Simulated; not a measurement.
# Te on Al(100), face by face

An Al(100) slab of 5 atomic planes with 0.25 of a monolayer of Te on its upper face alone (a = 2.857 Å in the plane for the 1 × 1 cell; the run's own cell, to which the k-points belong, is 2 × 2). Each panel weighs the states by their share in the outer region on that side and the vacuum beyond, unfolded onto the zone of the 1 × 1 surface cell. Computed with PBE (a plane-wave cutoff of 420 eV and 8 × 8 × 1 k-points). Zero is the Fermi level.

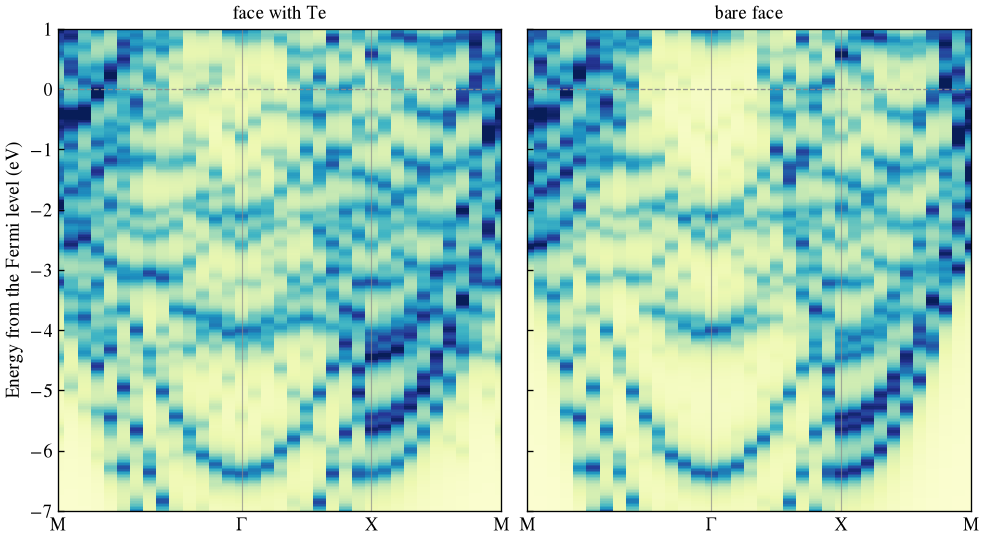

Some levels keep to one side. This one, for example, has over 60 % of the weight in the outer layers of one face and under 10 % in those of the other:

| held by | point | energy (eV) | share there (%) | share at the other face (%) |
| --- | --- | --- | --- | --- |
| face with Te | M | −3.21 | 83 | 1 |

The region with Te holds one atomic plane of Al and that of the other face two, so Al's own bands carry less weight in the former. For comparison, half of the levels shown have more than 27 % of their weight in the outer layers with Te and more than 36 % in those of the other face. In so thin a slab bulk bands appear as separate lines too, which reach both faces. For this picture levels are drawn 200 meV wide (full width at half height); dark means much weight. Each panel has its own colour scale. Spin–orbit coupling is left out; with Te it would split and shift some states.

Run time: 4.2 min on 4 threads of AMD EPYC (Zen 3), shared host (SCF, states at listed k-points and DOS, PBE, Al20Te, 21 atoms, k-mesh 8×8×1, cutoff 420 eV).
